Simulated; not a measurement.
# C₅H₈O₂: geometry at several levels

Aim: geometry at several levels, for C₅H₈O₂, with the cost of each level.

Program: an electronic-structure code. Level of theory: the levels named in each step. These are calculated values, not measurements.

## (1) The starting structure

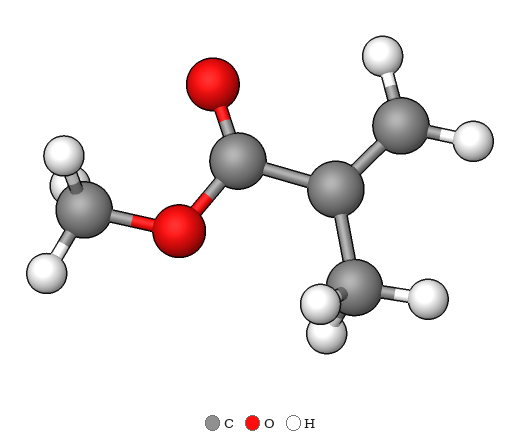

Start, viewed from a chosen angle; carbon grey, oxygen red, hydrogen white.

Coordinates:

```xyz
15

C    -2.0583    0.8363    0.6100
C    -1.1757   -0.0774    0.2182
C    -1.5080   -1.5093   -0.0508
C     0.2375    0.3488    0.0360
O     0.6497    1.4680    0.2196
O     1.0246   -0.6626   -0.3638
C     2.3908   -0.3393   -0.5656
H    -3.0974    0.6005    0.7627
H    -1.7476    1.8520    0.7876
H    -2.5653   -1.6917    0.1213
H    -1.2618   -1.7667   -1.0764
H    -0.9206   -2.1601    0.5990
H     2.8341    0.0338    0.3595
H     2.4891    0.4315   -1.3344
H     2.8800   -1.2589   -0.8767
```

## (2) A rough first relaxation, PBE-D4/def2-SVP

File input.yaml:

```yaml
crystal:
  periodic: [false, false, false]
  atoms:
    - { symbol: C, position_ang: [-2.05825, 0.83629, 0.61004] }
    - { symbol: C, position_ang: [-1.17573, -0.07736, 0.21822] }
    - { symbol: C, position_ang: [-1.50799, -1.50932, -0.05081] }
    - { symbol: C, position_ang: [0.2375, 0.34882, 0.03602] }
    - { symbol: O, position_ang: [0.64972, 1.46804, 0.21963] }
    - { symbol: O, position_ang: [1.02462, -0.66259, -0.36375] }
    - { symbol: C, position_ang: [2.39084, -0.33926, -0.56558] }
    - { symbol: H, position_ang: [-3.09738, 0.60045, 0.76266] }
    - { symbol: H, position_ang: [-1.74758, 1.85196, 0.78765] }
    - { symbol: H, position_ang: [-2.56528, -1.69171, 0.12129] }
    - { symbol: H, position_ang: [-1.26183, -1.76674, -1.07645] }
    - { symbol: H, position_ang: [-0.9206, -2.16009, 0.59903] }
    - { symbol: H, position_ang: [2.83407, 0.03382, 0.35953] }
    - { symbol: H, position_ang: [2.48908, 0.43151, -1.3344] }
    - { symbol: H, position_ang: [2.88002, -1.25892, -0.8767] }
basis:
  gaussian: { orbitals: def2-SVP }
hamiltonian:
  xc: pbe
  dispersion: d4
relax:
  f_tol: 0.03
  max_steps: 200
```

Launch:

```sh
dft run input.yaml --threads 4 --pin off --max-ram 10240MiB --backend cpu --events-out ev --progress --plain --runs-dir out
```

The program printed (excerpt; [...] marks lines left out):

```text
Warning: RAYON_NUM_THREADS=4 ignored (pool sized by the plan → 4); use --threads N
[...]
Functional definition: PBE
[...]
1540 factors; their error is unknown
[...]
mean field -9390.95070176 eV, -345.1110728746 hartree, gradient 1.8e-5 eV, S^2 0.000000; 0 other end points of the search recorded, 0 dependent functions left out
[...]
reference -9390.95073882 eV, -345.1110742364 hartree; 27, 27 occupied and 111, 111 virtual orbitals, 1540 factors
relax step   1: F+E_penalty+E_count = -9391.26154819 eV  Δ(F+E_penalty+E_count) = +0.000e0 eV  max|allowed force component| = 1.160e0 eV/Å  Δτ_max = 0.0000 Å  (30 SCF iters, accepted)
[...]
relax step   4: F+E_penalty+E_count = -9391.36345893 eV  Δ(F+E_penalty+E_count) = -4.721e-5 eV  max|allowed force component| = 4.923e-2 eV/Å  Δτ_max = 0.0078 Å  (35 SCF iters, accepted)
[...]
relax step   5: F+E_penalty+E_count = -9391.36372758 eV  Δ(F+E_penalty+E_count) = -2.686e-4 eV  max|allowed force component| = 1.074e-2 eV/Å  Δτ_max = 0.0053 Å  (35 SCF iters, accepted)
1540 factors; their error is unknown
[...]
mean field -9391.05600647 eV, -345.1149427514 hartree, gradient 2.8e-5 eV, S^2 0.000000; 1 other end points of the search recorded, 0 dependent functions left out
[...]
reference -9391.05604393 eV, -345.1149441279 hartree; 27, 27 occupied and 111, 111 virtual orbitals, 1540 factors
Total energy: -9391.36376503 eV, -345.1262526699 hartree
Atom 0 at    -2.068595     0.852134     0.617306 Å, force    -0.003758     0.007737     0.002539 eV/Å
Atom 1 at    -1.180940    -0.084323     0.218805 Å, force     0.000210    -0.004038    -0.004380 eV/Å
Atom 2 at    -1.528734    -1.523036    -0.048441 Å, force     0.001659    -0.001048    -0.001122 eV/Å
Atom 3 at     0.240709     0.364671     0.036875 Å, force    -0.009696     0.010106     0.010744 eV/Å
Atom 4 at     0.664218     1.493231     0.218370 Å, force     0.003699    -0.006312    -0.005240 eV/Å
Atom 5 at     1.032571    -0.666933    -0.367038 Å, force     0.001759    -0.004941    -0.002897 eV/Å
Atom 6 at     2.408965    -0.334031    -0.566899 Å, force     0.001875     0.004416     0.000669 eV/Å
Atom 7 at    -3.130304     0.605983     0.773844 Å, force     0.007530    -0.001046    -0.001629 eV/Å
Atom 8 at    -1.733198     1.886032     0.791712 Å, force     0.000257    -0.009032    -0.001536 eV/Å
Atom 9 at    -2.605547    -1.712631     0.124003 Å, force     0.004431     0.000820    -0.000676 eV/Å
Atom 10 at    -1.279825    -1.806005    -1.092016 Å, force    -0.001339     0.002075     0.005646 eV/Å
Atom 11 at    -0.939012    -2.202784     0.600543 Å, force    -0.002259     0.003185    -0.002690 eV/Å
Atom 12 at     2.863915     0.048617     0.369629 Å, force    -0.001880    -0.002063    -0.003304 eV/Å
Atom 13 at     2.517976     0.450023    -1.343998 Å, force    -0.000796    -0.003073     0.002666 eV/Å
Atom 14 at     2.909011    -1.266049    -0.886316 Å, force    -0.001693     0.003213     0.001209 eV/Å
Dipole moment:    -0.002814    -0.364159    -0.085668 e Å
```

Run time: 9.7 s. Hardware: 4 threads of Arm Neoverse V2, shared host; peak memory 0.19 GiB.

Relaxation path:

```
step  E - E(step 1) (eV)  largest force component (eV/Å)
   1              0.0000                          1.1603
   2             -0.0934                          0.3371
   3             -0.1019                          0.1323
   4             -0.1019                          0.0492
   5             -0.1022                          0.0107
```

Step 1 is the start.

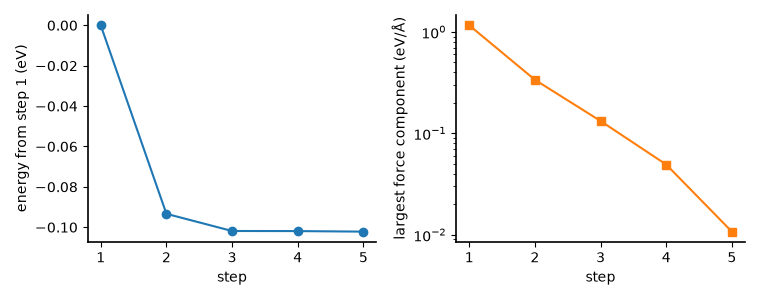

Energy and largest force along the relaxation.

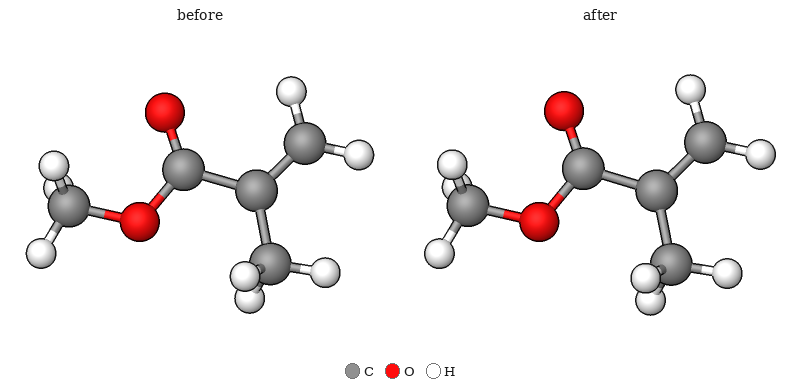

Before and after, at one scale.

Before: Bond lengths: C1–C2 1.329 Å, C2–C3 1.494 Å, C2–C4 1.487 Å, C4–O5 1.207 Å, C4–O6 1.343 Å, O6–C7 1.418 Å, C1–H8 1.076 Å, C1–H9 1.077 Å, C3–H10 1.087 Å, C3–H11 1.086 Å, C3–H12 1.091 Å, C7–H13 1.092 Å, C7–H14 1.093 Å, C7–H15 1.087 Å. Angles (14 of 22 angles, heavy atoms first): C1–C2–C3 124.3°, C1–C2–C4 118.0°, C3–C2–C4 117.6°, C2–C4–O5 124.9°, C2–C4–O6 112.2°, O5–C4–O6 122.9°, C4–O6–C7 115.8°, C2–C1–H8 122.1°, C2–C1–H9 120.4°, C2–C3–H10 110.4°, C2–C3–H11 110.3°, C2–C3–H12 110.2°, O6–C7–H13 110.4°, O6–C7–H14 110.3°.

After: Bond lengths: C1–C2 1.350 Å, C2–C3 1.504 Å, C2–C4 1.502 Å, C4–O5 1.219 Å, C4–O6 1.362 Å, O6–C7 1.430 Å, C1–H8 1.101 Å, C1–H9 1.101 Å, C3–H10 1.107 Å, C3–H11 1.110 Å, C3–H12 1.110 Å, C7–H13 1.109 Å, C7–H14 1.109 Å, C7–H15 1.105 Å. Angles (14 of 22 angles, heavy atoms first): C1–C2–C3 124.3°, C1–C2–C4 116.8°, C3–C2–C4 118.9°, C2–C4–O5 126.0°, C2–C4–O6 111.1°, O5–C4–O6 122.9°, C4–O6–C7 115.1°, C2–C1–H8 121.4°, C2–C1–H9 119.9°, C2–C3–H10 111.2°, C2–C3–H11 111.1°, C2–C3–H12 111.1°, O6–C7–H13 110.9°, O6–C7–H14 110.9°.

## (3) Relaxation, HF/STO-3G

File input.yaml:

```yaml
crystal:
  periodic: [false, false, false]
  atoms:
    - { symbol: C, position_ang: [-2.0685946, 0.85213361, 0.61730597] }
    - { symbol: C, position_ang: [-1.18094007, -0.0843228, 0.21880484] }
    - { symbol: C, position_ang: [-1.52873409, -1.52303649, -0.04844144] }
    - { symbol: C, position_ang: [0.24070878, 0.36467111, 0.03687528] }
    - { symbol: O, position_ang: [0.66421814, 1.49323119, 0.21836966] }
    - { symbol: O, position_ang: [1.03257126, -0.66693287, -0.36703825] }
    - { symbol: C, position_ang: [2.40896486, -0.33403143, -0.56689853] }
    - { symbol: H, position_ang: [-3.13030387, 0.60598331, 0.7738445] }
    - { symbol: H, position_ang: [-1.73319828, 1.88603227, 0.79171243] }
    - { symbol: H, position_ang: [-2.6055468, -1.71263053, 0.12400341] }
    - { symbol: H, position_ang: [-1.27982536, -1.80600511, -1.09201625] }
    - { symbol: H, position_ang: [-0.93901187, -2.2027839, 0.60054324] }
    - { symbol: H, position_ang: [2.86391542, 0.04861705, 0.36962883] }
    - { symbol: H, position_ang: [2.51797559, 0.45002322, -1.34399786] }
    - { symbol: H, position_ang: [2.90901089, -1.26604862, -0.88631582] }
basis:
  gaussian: { orbitals: STO-3G }
hamiltonian:
  xc: hf
relax:
  f_tol: 0.004
  max_steps: 150
```

Launch:

```sh
dft run input.yaml --threads 4 --pin off --max-ram 10240MiB --backend cpu --events-out ev --progress --plain --runs-dir out
```

The program printed (excerpt; [...] marks lines left out):

```text
Warning: RAYON_NUM_THREADS=4 ignored (pool sized by the plan → 4); use --threads N
[...]
Functional definition: HF
[...]
669 factors; integrals over basis functions are off by at most 1.3e-5 eV
[...]
mean field -9233.54285094 eV, -339.3264410521 hartree, gradient 1.3e-5 eV, S^2 0.000000; 0 other end points of the search recorded, 0 dependent functions left out
[...]
reference -9233.54285094 eV, -339.3264410521 hartree; 27, 27 occupied and 16, 16 virtual orbitals, 669 factors
relax step   1: F+E_penalty+E_count = -9233.54285094 eV  Δ(F+E_penalty+E_count) = +0.000e0 eV  max|allowed force component| = 2.536e0 eV/Å  Δτ_max = 0.0000 Å  (38 SCF iters, accepted)
[...]
relax step   6: F+E_penalty+E_count = -9233.71904678 eV  Δ(F+E_penalty+E_count) = -1.257e-5 eV  max|allowed force component| = 6.350e-3 eV/Å  Δτ_max = 0.0010 Å  (31 SCF iters, accepted)
[...]
Atom 5 at     1.049290    -0.713811    -0.381064 Å, force     0.000656     0.000514     0.000595 eV/Å
Atom 6 at     2.419550    -0.325032    -0.566615 Å, force    -0.000738     0.000023     0.000090 eV/Å
Atom 7 at    -3.113500     0.608006     0.771352 Å, force     0.000445    -0.000548    -0.000917 eV/Å
Atom 8 at    -1.764332     1.861562     0.792571 Å, force    -0.000433    -0.000466    -0.000083 eV/Å
Atom 9 at    -2.604879    -1.700856     0.127122 Å, force     0.000286     0.000125    -0.000030 eV/Å
Atom 10 at    -1.313486    -1.791790    -1.074044 Å, force     0.000066     0.000330     0.000463 eV/Å
Atom 11 at    -0.974674    -2.185009     0.603328 Å, force    -0.000154     0.000209    -0.000420 eV/Å
Atom 12 at     2.864376     0.050081     0.359320 Å, force     0.000267    -0.000015    -0.000139 eV/Å
Atom 13 at     2.522329     0.447471    -1.333833 Å, force     0.000204     0.000056     0.000175 eV/Å
Atom 14 at     2.960559    -1.217427    -0.885369 Å, force    -0.000246    -0.000032    -0.000049 eV/Å
Dipole moment:    -0.062421    -0.185552    -0.031030 e Å
```

Wall time 3.2 s (4 threads of Arm Neoverse V2, shared host); peak memory 0.098 GiB.

Relaxation path:

| step | energy from step 1 (eV) | largest force component (eV/Å) |
| --- | --- | --- |
| 1 | 0.0000 | 2.5363 |
| 2 | -0.1692 | 0.5555 |
| 3 | -0.1759 | 0.0733 |
| 4 | -0.1757 | 0.0925 |
| 5 | -0.1762 | 0.0134 |
| 6 | -0.1762 | 0.0063 |
| 7 | -0.1762 | 0.0025 |

Step 1 is the start. Step 4 was tried and not accepted.

Before: Bond lengths: C1–C2 1.350 Å, C2–C3 1.504 Å, C2–C4 1.502 Å, C4–O5 1.219 Å, C4–O6 1.362 Å, O6–C7 1.430 Å, C1–H8 1.101 Å, C1–H9 1.101 Å, C3–H10 1.107 Å, C3–H11 1.110 Å, C3–H12 1.110 Å, C7–H13 1.109 Å, C7–H14 1.109 Å, C7–H15 1.105 Å. Angles (14 of 22 angles, heavy atoms first): C1–C2–C3 124.3°, C1–C2–C4 116.8°, C3–C2–C4 118.9°, C2–C4–O5 126.0°, C2–C4–O6 111.1°, O5–C4–O6 122.9°, C4–O6–C7 115.1°, C2–C1–H8 121.4°, C2–C1–H9 119.9°, C2–C3–H10 111.2°, C2–C3–H11 111.1°, C2–C3–H12 111.1°, O6–C7–H13 110.9°, O6–C7–H14 110.9°.

After: Bond lengths: C1–C2 1.314 Å, C2–C3 1.523 Å, C2–C4 1.524 Å, C4–O5 1.218 Å, C4–O6 1.395 Å, O6–C7 1.436 Å, C1–H8 1.082 Å, C1–H9 1.083 Å, C3–H10 1.085 Å, C3–H11 1.087 Å, C3–H12 1.087 Å, C7–H13 1.094 Å, C7–H14 1.094 Å, C7–H15 1.091 Å. Angles (14 of 22 angles, heavy atoms first): C1–C2–C3 124.2°, C1–C2–C4 118.4°, C3–C2–C4 117.4°, C2–C4–O5 125.5°, C2–C4–O6 111.7°, O5–C4–O6 122.8°, C4–O6–C7 112.1°, C2–C1–H8 122.3°, C2–C1–H9 121.1°, C2–C3–H10 110.3°, C2–C3–H11 110.6°, C2–C3–H12 110.6°, O6–C7–H13 111.8°, O6–C7–H14 111.8°.

## (4) Relaxation, HF/6-31G*

Edit input.yaml of step 3 so:

```diff
@@ -19,3 +19,3 @@
 basis:
-  gaussian: { orbitals: STO-3G }
+  gaussian: { orbitals: "6-31G*" }
 hamiltonian:
```

Launch:

```sh
dft run input.yaml --threads 4 --pin off --max-ram 10240MiB --backend cpu --events-out ev --progress --plain --runs-dir out
```

The program printed:

```text
Warning: RAYON_NUM_THREADS=4 ignored (pool sized by the plan → 4); use --threads N
The last accepted step is kept in <dir> (removed where the run ends without a failure and the disk answers)
Engine: dft, aarch64-unknown-linux-gnu
[... 1 set-up line as earlier in the session ...]
  exchange = exact_x
  correlation = 0
1373 factors; integrals over basis functions are off by at most 4.3e-4 eV
mean field evaluation 1: about -9348.1575 eV, gradient 4.5e1 eV
mean field evaluation 2: about -9348.2865 eV, gradient 4.5e1 eV
mean field evaluation 4: about -9352.7293 eV, gradient 5.7e0 eV
mean field evaluation 8: about -9352.8296 eV, gradient 4.7e-1 eV
mean field -9352.83135761 eV, -343.7102128153 hartree, gradient 1.4e-5 eV, S^2 0.000000; 0 other end points of the search recorded, 0 dependent functions left out
the calculation of the forces begins
reference -9352.83135761 eV, -343.7102128153 hartree; 27, 27 occupied and 94, 94 virtual orbitals, 1373 factors
relax step   1: F+E_penalty+E_count = -9352.83135761 eV  Δ(F+E_penalty+E_count) = +0.000e0 eV  max|allowed force component| = 2.733e0 eV/Å  Δτ_max = 0.0000 Å  (39 SCF iters, accepted)
these checks for a lower state are left out or cut short: starts, cluster_reference, orbital_swaps, neighbouring_geometries, increment
1373 factors; integrals over basis functions are off by at most 3.9e-4 eV
mean field evaluation 16: about -9353.0394 eV, gradient 4.8e-1 eV
mean field -9353.03990576 eV, -343.7178768184 hartree, gradient 2.1e-5 eV, S^2 0.000000; 0 other end points of the search recorded, 0 dependent functions left out
the calculation of the forces begins
reference -9353.03990576 eV, -343.7178768184 hartree; 27, 27 occupied and 94, 94 virtual orbitals, 1373 factors
relax step   2: F+E_penalty+E_count = -9353.03990576 eV  Δ(F+E_penalty+E_count) = -2.085e-1 eV  max|allowed force component| = 5.501e-1 eV/Å  Δτ_max = 0.0477 Å  (35 SCF iters, accepted)
these checks for a lower state are left out or cut short: starts, cluster_reference, orbital_swaps, neighbouring_geometries, increment
1373 factors; integrals over basis functions are off by at most 3.9e-4 eV
mean field -9353.05021220 eV, -343.7182555732 hartree, gradient 2.9e-5 eV, S^2 0.000000; 0 other end points of the search recorded, 0 dependent functions left out
the calculation of the forces begins
reference -9353.05021220 eV, -343.7182555732 hartree; 27, 27 occupied and 94, 94 virtual orbitals, 1373 factors
relax step   3: F+E_penalty+E_count = -9353.05021220 eV  Δ(F+E_penalty+E_count) = -1.031e-2 eV  max|allowed force component| = 2.126e-1 eV/Å  Δτ_max = 0.0119 Å  (36 SCF iters, accepted)
these checks for a lower state are left out or cut short: starts, cluster_reference, orbital_swaps, neighbouring_geometries, increment
1373 factors; integrals over basis functions are off by at most 3.9e-4 eV
mean field evaluation 32: about -9353.0504 eV, gradient 2.1e-3 eV
mean field -9353.05041756 eV, -343.7182631199 hartree, gradient 2.9e-5 eV, S^2 0.000000; 0 other end points of the search recorded, 0 dependent functions left out
the calculation of the forces begins
reference -9353.05041756 eV, -343.7182631199 hartree; 27, 27 occupied and 94, 94 virtual orbitals, 1373 factors
relax step   4: F+E_penalty+E_count = -9353.05041756 eV  Δ(F+E_penalty+E_count) = -2.054e-4 eV  max|allowed force component| = 1.083e-1 eV/Å  Δτ_max = 0.0060 Å  (36 SCF iters, accepted)
these checks for a lower state are left out or cut short: starts, cluster_reference, orbital_swaps, neighbouring_geometries, increment
1373 factors; integrals over basis functions are off by at most 3.9e-4 eV
mean field -9353.05085943 eV, -343.7182793584 hartree, gradient 1.3e-5 eV, S^2 0.000000; 0 other end points of the search recorded, 0 dependent functions left out
the calculation of the forces begins
reference -9353.05085943 eV, -343.7182793584 hartree; 27, 27 occupied and 94, 94 virtual orbitals, 1373 factors
relax step   5: F+E_penalty+E_count = -9353.05085943 eV  Δ(F+E_penalty+E_count) = -4.419e-4 eV  max|allowed force component| = 1.539e-2 eV/Å  Δτ_max = 0.0048 Å  (29 SCF iters, accepted)
these checks for a lower state are left out or cut short: starts, cluster_reference, orbital_swaps, neighbouring_geometries, increment
1373 factors; integrals over basis functions are off by at most 3.9e-4 eV
mean field -9353.05088116 eV, -343.7182801571 hartree, gradient 1.1e-5 eV, S^2 0.000000; 0 other end points of the search recorded, 0 dependent functions left out
the calculation of the forces begins
reference -9353.05088116 eV, -343.7182801571 hartree; 27, 27 occupied and 94, 94 virtual orbitals, 1373 factors
relax step   6: F+E_penalty+E_count = -9353.05088116 eV  Δ(F+E_penalty+E_count) = -2.173e-5 eV  max|allowed force component| = 9.715e-3 eV/Å  Δτ_max = 0.0012 Å  (27 SCF iters, accepted)
these checks for a lower state are left out or cut short: starts, cluster_reference, orbital_swaps, neighbouring_geometries, increment
1373 factors; integrals over basis functions are off by at most 3.9e-4 eV
mean field -9353.05088378 eV, -343.7182802533 hartree, gradient 3.7e-5 eV, S^2 0.000000; 0 other end points of the search recorded, 0 dependent functions left out
the calculation of the forces begins
reference -9353.05088378 eV, -343.7182802533 hartree; 27, 27 occupied and 94, 94 virtual orbitals, 1373 factors
relax step   7: F+E_penalty+E_count = -9353.05088378 eV  Δ(F+E_penalty+E_count) = -2.620e-6 eV  max|allowed force component| = 3.349e-3 eV/Å  Δτ_max = 0.0004 Å  (23 SCF iters, accepted)
1373 factors; integrals over basis functions are off by at most 3.9e-4 eV
mean field evaluation 64: about -9353.0509 eV, gradient 2.5e-5 eV
mean field -9353.05088378 eV, -343.7182802533 hartree, gradient 3.7e-5 eV, S^2 0.000000; 1 other end points of the search recorded, 0 dependent functions left out
the calculation of the forces begins
reference -9353.05088378 eV, -343.7182802533 hartree; 27, 27 occupied and 94, 94 virtual orbitals, 1373 factors
Total energy: -9353.05088378 eV, -343.7182802533 hartree
Atom 0 at    -2.041521     0.833951     0.607533 Å, force     0.000882     0.000859     0.000716 eV/Å
Atom 1 at    -1.170528    -0.080367     0.217368 Å, force    -0.001388    -0.000777    -0.000818 eV/Å
Atom 2 at    -1.522665    -1.521681    -0.049423 Å, force     0.000088     0.000601     0.000392 eV/Å
Atom 3 at     0.248300     0.363214     0.034779 Å, force     0.003349     0.000881     0.000287 eV/Å
Atom 4 at     0.646083     1.470911     0.215400 Å, force    -0.001650     0.000344    -0.000145 eV/Å
Atom 5 at     1.033798    -0.628810    -0.357980 Å, force    -0.001080    -0.001405     0.000199 eV/Å
Atom 6 at     2.400955    -0.321478    -0.562026 Å, force     0.000649     0.000289    -0.000210 eV/Å
Atom 7 at    -3.078046     0.592289     0.760218 Å, force     0.000318    -0.000442    -0.000346 eV/Å
Atom 8 at    -1.736589     1.847670     0.783627 Å, force    -0.000693    -0.000172     0.000003 eV/Å
Atom 9 at    -2.578772    -1.688133     0.125083 Å, force     0.000219     0.000109    -0.000070 eV/Å
Atom 10 at    -1.295873    -1.798137    -1.073267 Å, force    -0.000028     0.000020     0.000121 eV/Å
Atom 11 at    -0.958934    -2.188881     0.593370 Å, force    -0.000129    -0.000162    -0.000207 eV/Å
Atom 12 at     2.849062     0.036374     0.353525 Å, force    -0.000164    -0.000254    -0.000169 eV/Å
Atom 13 at     2.509073     0.431543    -1.329086 Å, force    -0.000117    -0.000204     0.000217 eV/Å
Atom 14 at     2.866869    -1.243564    -0.872741 Å, force    -0.000255     0.000313     0.000031 eV/Å
Dipole moment:    -0.058126    -0.375107    -0.076666 e Å
```

It took 8.6 s on 4 threads of Arm Neoverse V2, shared host; peak memory 0.28 GiB.

Step by step:

```csv
step,E - E(step 1) (eV),largest force component (eV/Å)
1,0.0000,2.7327
2,-0.2085,0.5501
3,-0.2189,0.2126
4,-0.2191,0.1083
5,-0.2195,0.0154
6,-0.2195,0.0097
7,-0.2195,0.0033
```

Step 1 is the start.

Before: Bond lengths: C1–C2 1.350 Å, C2–C3 1.504 Å, C2–C4 1.502 Å, C4–O5 1.219 Å, C4–O6 1.362 Å, O6–C7 1.430 Å, C1–H8 1.101 Å, C1–H9 1.101 Å, C3–H10 1.107 Å, C3–H11 1.110 Å, C3–H12 1.110 Å, C7–H13 1.109 Å, C7–H14 1.109 Å, C7–H15 1.105 Å. Angles (14 of 22 angles, heavy atoms first): C1–C2–C3 124.3°, C1–C2–C4 116.8°, C3–C2–C4 118.9°, C2–C4–O5 126.0°, C2–C4–O6 111.1°, O5–C4–O6 122.9°, C4–O6–C7 115.1°, C2–C1–H8 121.4°, C2–C1–H9 119.9°, C2–C3–H10 111.2°, C2–C3–H11 111.1°, C2–C3–H12 111.1°, O6–C7–H13 110.9°, O6–C7–H14 110.9°.

After: Bond lengths: C1–C2 1.322 Å, C2–C3 1.508 Å, C2–C4 1.498 Å, C4–O5 1.191 Å, C4–O6 1.325 Å, O6–C7 1.416 Å, C1–H8 1.075 Å, C1–H9 1.073 Å, C3–H10 1.083 Å, C3–H11 1.084 Å, C3–H12 1.084 Å, C7–H13 1.080 Å, C7–H14 1.080 Å, C7–H15 1.079 Å. Angles (14 of 22 angles, heavy atoms first): C1–C2–C3 124.0°, C1–C2–C4 117.1°, C3–C2–C4 118.9°, C2–C4–O5 125.0°, C2–C4–O6 112.1°, O5–C4–O6 122.9°, C4–O6–C7 116.9°, C2–C1–H8 121.4°, C2–C1–H9 121.0°, C2–C3–H10 110.3°, C2–C3–H11 111.2°, C2–C3–H12 111.2°, O6–C7–H13 110.5°, O6–C7–H14 110.5°.

[end of part 1 of 2]
